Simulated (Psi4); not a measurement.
# UHF/6-311G (density fitting, stability analysis follow) run of Be2O2 ((BeO)2 ring)

What is the vertical electron affinity of Be2O2 ((BeO)2 ring) at UHF/6-311G (density fitting, stability analysis follow)? 

The calculation is run with Psi4 1.11.

1 further run of the same task is left out (set aside as unsound or not needed).

**1. The molecule**

Be2O2 has 4 atoms, charge 0, and is taken as a singlet. The shape comes from GFN2-xTB, which is rough for such elements, and wasn't checked as a minimum.

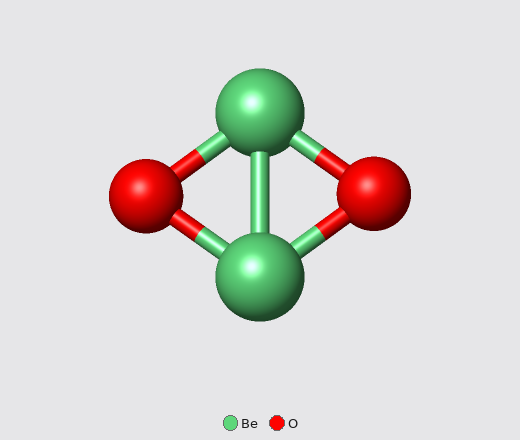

Viewed from a chosen angle; beryllium green, oxygen red.

**2. The stability of the SCF solution at UHF/6-311G (density fitting, stability analysis follow)**

File input.dat:

```
memory 1.6 GB

molecule {
  Be    -0.86111040    -0.95376367    -1.13633011
  O      1.95630118    -0.61529483    -0.96582013
  Be     0.86146945     0.95372588     1.13689703
  O     -1.95667912     0.61531372     0.96525321
  units au
}

set basis 6-311G
set reference uhf
set scf_type df
set stability_analysis follow

result, w = energy('hf', return_wfn=True)
```

Run with:

```
$ psi4 -i input.dat -o output.dat -n 1
```

output.dat:

```text
[...]
  Running in c1 symmetry.
[...]
  Nuclear repulsion =   63.803928591441483
[...]
  Multiplicity = 1
[...]
  Nalpha       = 12
  Nbeta        = 12
[...]
    Number of basis functions: 52
[...]
   @DF-UHF iter   1:  -178.77401842111473   -1.20194e+00   1.72713e-02 DIIS/ADIIS
[...]
   @DF-UHF iter   8:  -179.09080283848658   -8.27367e-09   9.69180e-07 DIIS
[...]
   @S^2 Observed:                8.881784197E-15
[...]
    Orbital Energies [Eh]
    ---------------------
    Alpha Occupied:
       1A    -20.490757     2A    -20.490731     3A     -4.715909
       4A     -4.714089     5A     -1.259053     6A     -1.211482
       7A     -0.560422     8A     -0.507603     9A     -0.497374
      10A     -0.494315    11A     -0.435795    12A     -0.409092
    Alpha Virtual:
      13A     -0.004260    14A      0.040411    15A      0.114216
      16A      0.131205    17A      0.175653    18A      0.186919
      19A      0.187881    20A      0.216061    21A      0.252062
      22A      0.308580    23A      0.326173    24A      0.327792
      25A      0.430287    26A      0.542564    27A      0.601656
[...]
  @DF-UHF Final Energy:  -179.09080283848658
   => Energetics <=
    Nuclear Repulsion Energy =             63.8039285914414833
    One-Electron Energy =                -374.2162517034554412
    Two-Electron Energy =                 131.3215202735273692
    Total Energy =                       -179.0908028384865815
  UHF NO Occupations:
  HONO-2 :   10  A 2.0000000
  HONO-1 :   11  A 2.0000000
[...]
 Multipole Moments:
 ------------------------------------------------------------------------------------
     Multipole            Electronic (a.u.)      Nuclear  (a.u.)        Total (a.u.)
 ------------------------------------------------------------------------------------
 L = 1.  Multiply by 2.5417464519 to convert [e a0] to [Debye]
 Dipole X            :          0.0011563           -0.0002392            0.0009171
 Dipole Y            :          0.0000431            0.0000184            0.0000615
 Dipole Z            :          0.0016800           -0.0003681            0.0013119
 Magnitude           :                                                    0.0016018
[...]
```

It took 2.3 s on 1 thread of Intel Xeon Platinum 8488C (Sapphire Rapids), shared host; peak memory 0.19 GiB.

**3. The doublet anion at the same level**

File input.in:

```
memory 1600 mb

molecule m {
  -1 2
  Be
  O 1 R2
  Be 2 R3 1 A3
  O 1 R4 2 A4 3 D4

  R2 = 1.504339
  R3 = 1.504381
  A3 = 74.24042
  R4 = 1.504104
  A4 = 105.77913
  D4 = 0.01645
  units angstrom
}

set basis 6-311G
set reference uhf
set scf_type df
set stability_analysis follow

E, wfn = energy("scf", return_wfn=True)
```

Run with:

```
$ psi4 -n 1 input.in input.out
```

input.out:

```text
[...]
  Running in c1 symmetry.
[...]
  Nuclear repulsion =   63.803929030711110
[...]
  Multiplicity = 2
[...]
  Nalpha       = 13
  Nbeta        = 12
[...]
    Number of basis functions: 52
[...]
   @DF-UHF iter   1:  -178.74561473960964   -1.17354e+00   1.77317e-02 ADIIS/DIIS
[...]
   @DF-UHF iter  11:  -179.10326629520748   -1.30214e-08   4.05017e-07 DIIS
[...]
   @S^2 Observed:                8.044393616E-01
[...]
    Orbital Energies [Eh]
    ---------------------
    Alpha Occupied:
       1A    -20.285608     2A    -20.285579     3A     -4.469460
       4A     -4.467444     5A     -1.043849     6A     -0.997034
       7A     -0.357094     8A     -0.287843     9A     -0.278052
      10A     -0.270421    11A     -0.235034    12A     -0.201668
      13A     -0.022744
    Alpha Virtual:
      14A      0.172544    15A      0.276249    16A      0.289207
      17A      0.327615    18A      0.344156    19A      0.349332
      20A      0.387116    21A      0.427757    22A      0.501304
      23A      0.507078    24A      0.524807    25A      0.624899
[...]
  @DF-UHF Final Energy:  -179.10326629520748
   => Energetics <=
    Nuclear Repulsion Energy =             63.8039290307111102
    One-Electron Energy =                -379.3000048067235070
    Two-Electron Energy =                 136.3928094808049138
    Total Energy =                       -179.1032662952074759
  UHF NO Occupations:
  HONO-2 :   11  A 1.9974676
  HONO-1 :   12  A 1.9764212
[...]
 Multipole Moments:
 ------------------------------------------------------------------------------------
     Multipole            Electronic (a.u.)      Nuclear  (a.u.)        Total (a.u.)
 ------------------------------------------------------------------------------------
 L = 1.  Multiply by 2.5417464519 to convert [e a0] to [Debye]
 Dipole X            :          0.0005512           -0.0002549            0.0002962
 Dipole Y            :          0.0096153            0.0002491            0.0098644
 Dipole Z            :         -0.0070091           -0.0002568           -0.0072659
 Magnitude           :                                                    0.0122551
[...]
```

It took 2.3 s on 1 thread of Intel Xeon Platinum 8488C (Sapphire Rapids), shared host; peak memory 0.19 GiB.

**4. Summary of results**

Level: UHF/6-311G (density fitting, stability analysis follow).

| quantity | value |
| --- | --- |
| singlet Be2O2: total energy | -179.09080 Eh |
| singlet Be2O2: dipole moment | 0.00 D |
| singlet Be2O2: HOMO energy | -11.13 eV |
| singlet Be2O2: LUMO energy | -0.12 eV |
| singlet Be2O2: HOMO–LUMO gap | 11.02 eV |
| doublet anion: total energy | -179.10327 Eh |
| doublet anion: HOMO energy (highest over α and β) | -0.62 eV |
| doublet anion: LUMO energy (lowest over α and β) | 4.70 eV |
| doublet anion: ⟨S²⟩ | 0.804 |
| vertical electron affinity (to the doublet anion) | 0.339 eV |

What this shows: At fixed nuclei the extra electron is bound by 0.34 eV (7.8 kcal/mol). The basis has no diffuse functions, so the error can be as large as this value.
